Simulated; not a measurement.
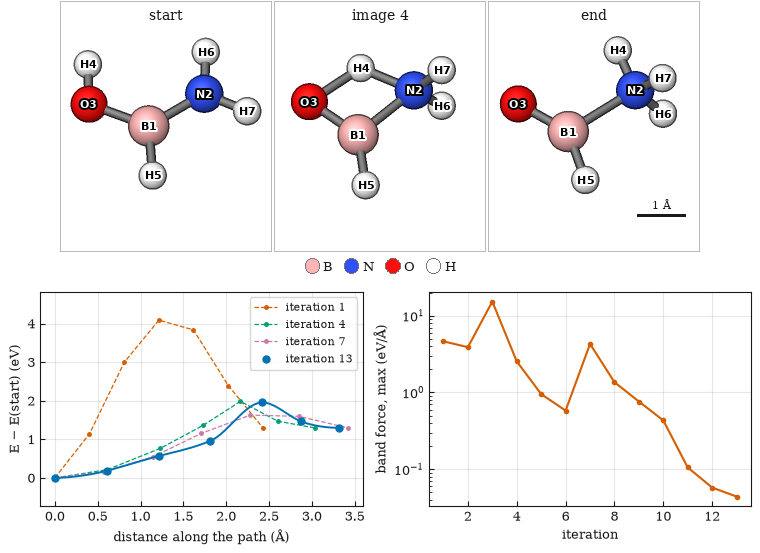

A search for the minimum-energy path of BNH4O by the nudged elastic band. Images are numbered from 0 (start) to 6 (end). The plot follows the band through its iterations. Style: ball-and-stick. Shown at a tilt.

The calculation used an electronic-structure code, RKS PBE0-D4/def2-SVP.

Input
```yaml
crystal:
  periodic: [false, false, false]
  atoms:
    - {symbol: B, position_ang: [-0.599338, 0.050451, 0.033308]}
    - {symbol: N, position_ang: [0.625662, -0.443064, 0.509216]}
    - {symbol: O, position_ang: [-0.722442, 0.854531, -1.066321]}
    - {symbol: H, position_ang: [0.107645, 1.063733, -1.500744]}
    - {symbol: H, position_ang: [-1.608607, -0.237418, 0.609253]}
    - {symbol: H, position_ang: [1.522852, -0.256403, 0.094508]}
    - {symbol: H, position_ang: [0.674127, -1.031829, 1.320781]}
basis:
  gaussian: {orbitals: def2-SVP}
hamiltonian: {xc: pbe0, dispersion: d4}
neb:
  images: 5
  climbing: true
  max_iterations: 40
  initial_path: idpp
  final_atoms:
    - {symbol: B, position_ang: [-0.974813, 0.083996, -0.250115]}
    - {symbol: N, position_ang: [0.680817, -0.076622, 0.189419]}
    - {symbol: O, position_ang: [-1.185249, 1.012196, -1.051238]}
    - {symbol: H, position_ang: [1.137029, 0.665470, -0.335419]}
    - {symbol: H, position_ang: [-1.585643, -0.772491, 0.339521]}
    - {symbol: H, position_ang: [1.080710, -0.972744, -0.074755]}
    - {symbol: H, position_ang: [0.847049, 0.060196, 1.182589]}
```

Launched with:
```bash
dft run in.yaml --threads 2 --pin off --events-out ev --progress --plain --max-ram 4352MiB
```

How did the profile develop, and is the result final?

The run is converged, with reservations. The band converged in 13 iterations. The largest component of the band force went from 4.6 to 0.044 eV/Å. The climbing image converged on the top of the path. Its curvatures weren't checked. The largest force component is 0.27 eV/Å at the start and 0.32 eV/Å at the end; unless such forces sit on atoms held in place, that end is no minimum, and the barrier measured from it can be far off. The first iteration put the highest image at 4.09 eV. Forward barrier 1.95 eV, backward barrier 0.66 eV, with image 4 at the top; the reaction energy is +1.30 eV.

The run behind this (7 atoms in its input) needed 57 s (wall time) on 2 threads of Arm Neoverse V2. The host was shared, so the time is rough. The program was a development build.
